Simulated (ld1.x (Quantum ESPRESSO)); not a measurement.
**An RRKJ potential for gadolinium, from input to tests**

Task: generate the file, and judge it by its errors in other configurations, its logarithmic derivatives, its ghosts and its cutoff.

Method: ld1.x (Quantum ESPRESSO) 7.5, PBEsol, scalar-relativistic.

### 1 Starting point

Typed settings, in words:

| Property | Result |
| --- | --- |
| element | gadolinium (Gd, Z = 64) |
| type | norm-conserving RRKJ (Kleinman–Bylander form) |
| frozen core | [Kr] 4d10 |
| valence charge | 18 |
| reference configuration | 4f7 5s2 5p6 5d1 6s2 6p0 |
| partial waves | 5s (bound): rc 2.30 bohr; 5p (bound): rc 1.75 bohr; 4f (bound): rc 1.25 bohr; 5d (bound): rc 1.95 bohr |
| occupied shells without a wave | 6s |
| local potential | the d channel |
| core correction | a·sin(br)/r model core, default radius (core density twice the valence density) |

### 2 Generating the potential

Contents of Gd.in:

```
 &input
   title='Gd', zed=64., rel=1, dft='PBESOL', iswitch=3,
   config='[Xe] 4f7 5d1 6s2 6p0',
   nld=4, rlderiv=2.50, eminld=-6.0, emaxld=5.0, deld=0.02
 /
 &inputp
   pseudotype=2, tm=.false., lloc=2,
   nlcc=.true.,
   file_pseudopw='Gd.UPF', file_wfcaegen='ae.wfc', file_wfcncgen='nc.wfc', file_beta='beta', file_chi='chi'
 /
4
5S  1  0   2.00   0.00  2.30  2.30  0.0
5P  2  1   6.00   0.00  1.75  1.75  0.0
4F  4  3   7.00   0.00  1.25  1.25  0.0
5D  3  2   1.00   0.00  1.95  1.95  0.0
 &test
   configts(1)='4f7 5s2 5p6 5d1 6s2 6p0'
 /
```

The run is started by

```sh
$ ld1.x < Gd.in > Gd.out
```

Output in Gd.out (without the banner and most projector matrices):

```text
     Program LD1 v.7.5
     --------------------------- All-electron run ----------------------------

     Gd
     scalar relativistic calculation

     atomic number is 64.00
     dft =PBESOL   lsd =0 sic =0 latt =0  beta=0.20 tr2=1.0E-14
     Exchange-correlation= PBESOL
                           (   1   4  10   8   0   0   0)
     mesh =1263 r(mesh) = 101.10069 a.u. xmin = -7.00 dx = 0.01250
     1 Ry =  13.60569312 eV, c = 137.03599908

     n l     nl                  e(Ry)          e(Ha)          e(eV)
     1 0     1S 1( 2.00)     -3681.1082     -1840.5541    -50084.0283
     2 0     2S 1( 2.00)      -607.8238      -303.9119     -8269.8645
     2 1     2P 1( 6.00)      -540.9448      -270.4724     -7359.9289
     3 0     3S 1( 2.00)      -134.7338       -67.3669     -1833.1461
     3 1     3P 1( 6.00)      -114.0191       -57.0095     -1551.3088
     4 0     4S 1( 2.00)       -27.1206       -13.5603      -368.9943
     4 1     4P 1( 6.00)       -20.2917       -10.1458      -276.0820
     3 2     3D 1(10.00)       -86.6671       -43.3336     -1179.1664
     5 0     5S 1( 2.00)        -3.6577        -1.8288       -49.7655
     5 1     5P 1( 6.00)        -2.0047        -1.0023       -27.2750
     4 2     4D 1(10.00)       -10.8480        -5.4240      -147.5952
     4 3     4F 1( 7.00)        -0.6418        -0.3209        -8.7323
     5 2     5D 1( 1.00)        -0.1878        -0.0939        -2.5545
     6 0     6S 1( 2.00)        -0.3049        -0.1525        -4.1484
     6 1     6P 1( 0.00)        -0.0966        -0.0483        -1.3144

     final scf error:  9.5E-15 reached in  33 iterations

     Etot =  -22534.555288 Ry,  -11267.277644 Ha, -306598.243908 eV

     Ekin =   24197.859601 Ry,   12098.929801 Ha,  329228.651965 eV
     Encl =  -54979.479472 Ry,  -27489.739736 Ha, -748033.925756 eV
     Eh   =    8736.374038 Ry,    4368.187019 Ha,  118864.424166 eV
     Exc  =    -489.309455 Ry,    -244.654727 Ha,   -6657.394283 eV

     normalization and overlap integrals

     s(1S/1S) =  1.000000  <r> =   0.0219  <r2> =    0.0007  r(max) =   0.0140
     s(2S/2S) =  1.000000  <r> =   0.0933  <r2> =    0.0103  r(max) =   0.0794
     s(2P/2P) =  1.000000  <r> =   0.0824  <r2> =    0.0083  r(max) =   0.0642
     s(3S/3S) =  1.000000  <r> =   0.2445  <r2> =    0.0683  r(max) =   0.2239
     s(3P/3P) =  1.000000  <r> =   0.2431  <r2> =    0.0685  r(max) =   0.2212
     s(4S/4S) =  1.000000  <r> =   0.5529  <r2> =    0.3451  r(max) =   0.5174
     s(4P/4P) =  1.000000  <r> =   0.5853  <r2> =    0.3896  r(max) =   0.5372
     s(3D/3D) =  1.000000  <r> =   0.2212  <r2> =    0.0575  r(max) =   0.1811
     s(5S/5S) =  1.000000  <r> =   1.3320  <r2> =    1.9961  r(max) =   1.1956
     s(5P/5P) =  1.000000  <r> =   1.5610  <r2> =    2.7705  r(max) =   1.3547
     s(4D/4D) =  1.000000  <r> =   0.6361  <r2> =    0.4694  r(max) =   0.5577
     s(4F/4F) =  1.000000  <r> =   0.8660  <r2> =    0.9897  r(max) =   0.5647
     s(5D/5D) =  1.000000  <r> =   2.8391  <r2> =    9.9858  r(max) =   1.9711
     s(6S/6S) =  1.000000  <r> =   3.9712  <r2> =   17.9125  r(max) =   3.3741
     s(6P/6P) =  1.000000  <r> =   5.5753  <r2> =   35.9320  r(max) =   4.5545

     ------------------------ End of All-electron run ------------------------

     --------------------- Generating NC pseudopotential ---------------------

      Generating local pot.: lloc=2, matching radius rcloc =   1.9500

      Computing core charge for nlcc:

       r > 0.84 : true rho core
       r < 0.84 : rho core = a sin(br)/r    a=  37.23  b=   3.15

      Integrated core pseudo-charge :  15.12

      Wfc   5S  rcut= 2.319  Estimated cut-off energy=       25.41 Ry
      This function has    0 nodes for 0 < r <    2.319

      Wfc   5P  rcut= 1.761  Estimated cut-off energy=       57.60 Ry
      This function has    0 nodes for 0 < r <    1.761

      Wfc   4F  rcut= 1.241  Estimated cut-off energy=      192.78 Ry
      This function has    0 nodes for 0 < r <    1.241

     ------------------- End of pseudopotential generation -------------------

     [... the all-electron block is printed once more ...]


     Computing logarithmic derivative in   2.51529
     Message from routine compute phi:
     negative determinant

      ld=  -0.179323 f2ae  0.097188 faenor  0.566810
     Computing logarithmic derivative in   2.51529
     Computing the partial wave expansion
     R is outside the sphere for l=    0 j= 0.00
     R is outside the sphere for l=    1 j= 0.00
       no projector for channel:   2
     R is outside the sphere for l=    3 j= 0.00

     ---------------------- Testing the pseudopotential ----------------------

     Gd
     scalar relativistic calculation

     atomic number is 64.00   valence charge is 18.00
     dft =PBESOL   lsd =0 sic =0 latt =0  beta=0.20 tr2=1.0E-14
     mesh =1263 r(mesh) = 101.10069 xmin = -7.00 dx = 0.01250

     n l     nl             e AE (Ry)        e PS (Ry)    De AE-PS (Ry)
     4 3     4F   1( 7.00)       -0.64181       -0.64182        0.00000
     1 0     5S   1( 2.00)       -3.65769       -3.65769       -0.00000
     2 1     5P   1( 6.00)       -2.00468       -2.00468        0.00000
     3 2     5D   1( 1.00)       -0.18776       -0.18775       -0.00000
     2 0     6S   1( 2.00)       -0.30490       -0.28167       -0.02324  !
     3 1     6P   1( 0.00)       -0.09660       -0.10454        0.00794  !

     eps = 4.7E-15  iter = 18

     Etot =  -22534.555288 Ry,  -11267.277644 Ha, -306598.243908 eV
     Etotps =  -250.525953 Ry,    -125.262976 Ha,   -3408.579231 eV

     Ekin =     204.756552 Ry,     102.378276 Ha,    2785.854817 eV
     Encl =    -440.965620 Ry,    -220.482810 Ha,   -5999.642910 eV
     Ehrt =     197.587467 Ry,      98.793733 Ha,    2688.314440 eV
     Ecxc =     -64.118637 Ry,     -32.059318 Ha,    -872.378493 eV
     (Ecc =     -32.581028 Ry,     -16.290514 Ha,    -443.287470 eV)
     Epseu=    -147.785715 Ry,     -73.892857 Ha,   -2010.727084 eV

     ---------------------- End of pseudopotential test ----------------------
```

Run time: 5.7 s. Hardware: 1 thread of AMD EPYC 7R43, shared host. This counts the later configuration tests of the new file too.

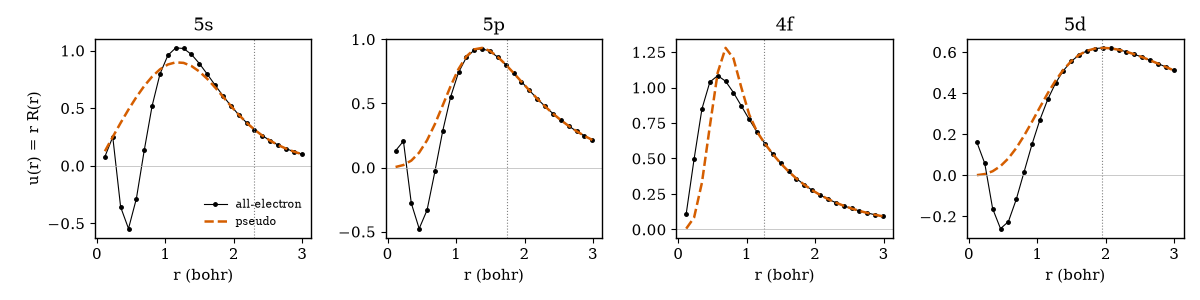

Bound waves of the atom and their pseudo partners (5s, 5p, 4f, 5d), with the matching radii dotted. The curves join 26 sampled radii, too few to resolve the innermost nodes.

[end of part 1 of 2]
